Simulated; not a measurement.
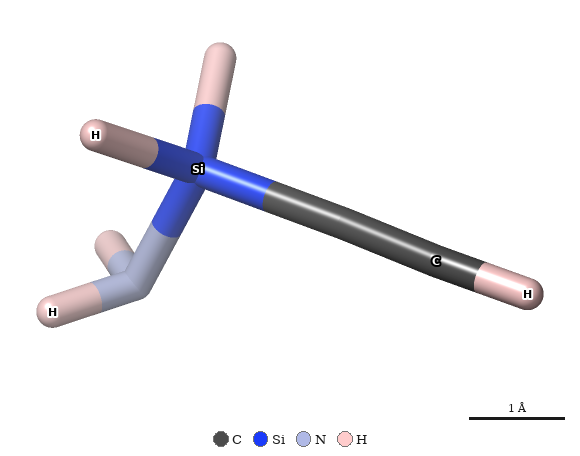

This is the input geometry for a relaxation of C₂H₅NSi. Style: stick. Shown at a tilt.

The run was meant to prepare an end point of a later path (inversion) calculation, from a guessed geometry; whether the relaxed structure still is that end point isn't judged here.

Theory: RKS PBE0/6-31G*.

Input file:
```yaml
crystal:
  periodic: [false, false, false]
  atoms:
    - { symbol: C, position_ang: [-0.0465, 0.4779, -2.2452] }
    - { symbol: C, position_ang: [0.1554, 0.4139, -1.0887] }
    - { symbol: Si, position_ang: [0.5102, 0.2444, 0.7161] }
    - { symbol: "N", position_ang: [-0.51, -0.8322, 1.3904] }
    - { symbol: H, position_ang: [-0.3169, 0.6111, -3.3125] }
    - { symbol: H, position_ang: [0.3806, 1.5425, 1.4412] }
    - { symbol: H, position_ang: [1.911, -0.335, 0.9507] }
    - { symbol: H, position_ang: [0.0013, -1.65119, 1.68967] }
    - { symbol: H, position_ang: [-0.8915, -0.40096, 2.29993] }
basis:
  gaussian: { orbitals: "6-31G*" }
hamiltonian:
  xc: pbe0
relax:
  f_tol: 0.015
  max_steps: 40
```

Run as
```bash
dft run input.yaml --threads 1 --pin off --max-ram 2048MiB --backend cpu --events-out ev --progress --plain --runs-dir out
```

> Where does the relaxation end?

The largest move after the best rigid fit is that of H9, 0.54 Å. Largest moves by element: H 0.54 Å, N 0.41 Å, Si 0.17 Å, C 0.10 Å. Some distances before and after: Si3–N4 1.629 → 1.727 Å, N4–H9 1.076 → 1.012 Å, Si3–H7 1.534 → 1.486 Å, C1–H5 1.109 → 1.069 Å. Bond angles that change, for instance: Si3–N4–H9 107.9° → 118.5°, Si3–N4–H8 109.9° → 118.5°, C2–Si3–N4 110.2° → 115.9°. After 11 accepted moves (13 points after the start) the energy has fallen by 66.2 kJ/mol. Largest force component: 5.9 eV/Å at the start, 0.0033 eV/Å at the end. The line search rejected the trial steps at points 5, 9 of the run, counted from 0. The forces were under the threshold at step 11 (counted from 0), but the run went on from there. The run took 89 s on 1 thread of Intel(R) Xeon(R) Processor @ 2.50GHz (Skylake/Cascade Lake), with other jobs on the host, peak memory 0.15 GiB.

History of the run:

```
step  E − E(0), kJ/mol  largest force component, eV/Å      note
   0              0.00                         5.8688          
   1            -47.84                         1.7809          
   2            -56.72                         0.5004          
   3            -60.75                         0.2161          
   4            -60.98                         0.2876          
   5            -37.44                         3.1015  rejected
   6            -61.93                         0.4988          
   7            -64.05                         0.3029          
   8            -65.81                         0.1227          
   9            -64.75                         0.5403  rejected
  10            -66.08                         0.0374          
  11            -66.15                         0.0047          
  12            -66.15                         0.0660          
  13            -66.16                         0.0033
```

Final geometry:

```xyz
9

C    -0.1165    0.4724   -2.1676
C     0.2042    0.4096   -0.9975
Si    0.6635    0.2905    0.7789
N    -0.2929   -0.7844    1.7344
H    -0.3933    0.5327   -3.1983
H     0.5290    1.6498    1.3630
H     2.0697   -0.1840    0.8418
H    -0.2139   -1.7790    1.5664
H    -1.2561   -0.5371    1.9205
```

The end point in the same view:

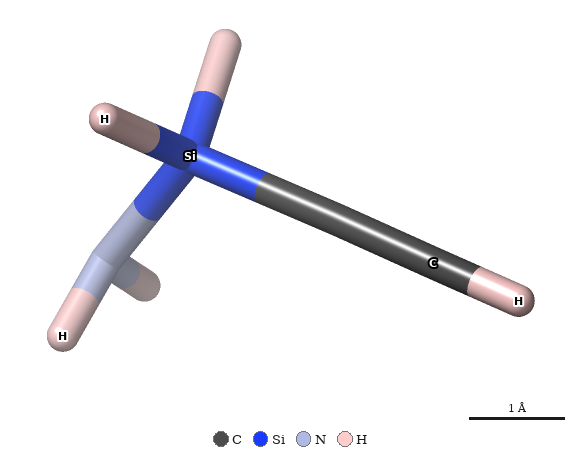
